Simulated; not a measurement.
# A vibronic line shape, S = 42.3

A model of a colour centre with displaced harmonic modes; the modes are chosen for illustration and stand for no material. The left panel shows six vibrations and how strongly an electronic transition excites each, the right one the spectrum that follows at 4 K. The transition without any vibration lies at 5.995 eV (dashed).

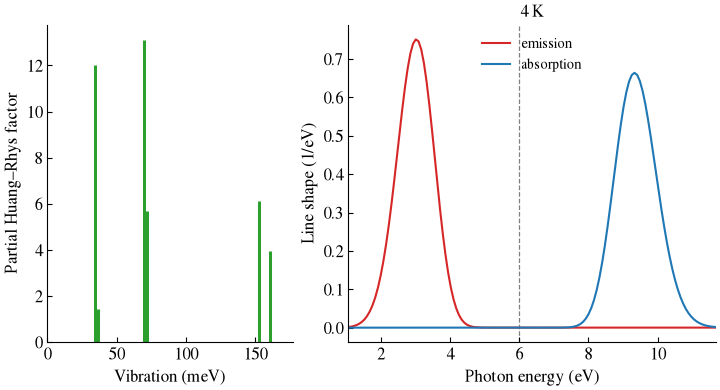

The Huang–Rhys factors add up to 42.27, the mean number of quanta that the transition leaves behind at low temperature. The mode at 152.7 meV carries the largest part of the relaxation energy, which is 3.36 eV in all. At absolute zero the zero-phonon line has a share exp(−42.27) = 4.4 × 10⁻¹⁹ of the line shape, before the factor of the photon energy that emission and absorption add, so the spectrum is all sideband. Emission peaks at 3.014 eV and absorption at 9.332 eV, on either side of the zero-phonon line.

Values given without a source come from calculations.

Run time: 0.79 s on 1 thread of Arm Neoverse N1, shared host (sum-sidebands (post-processing)).
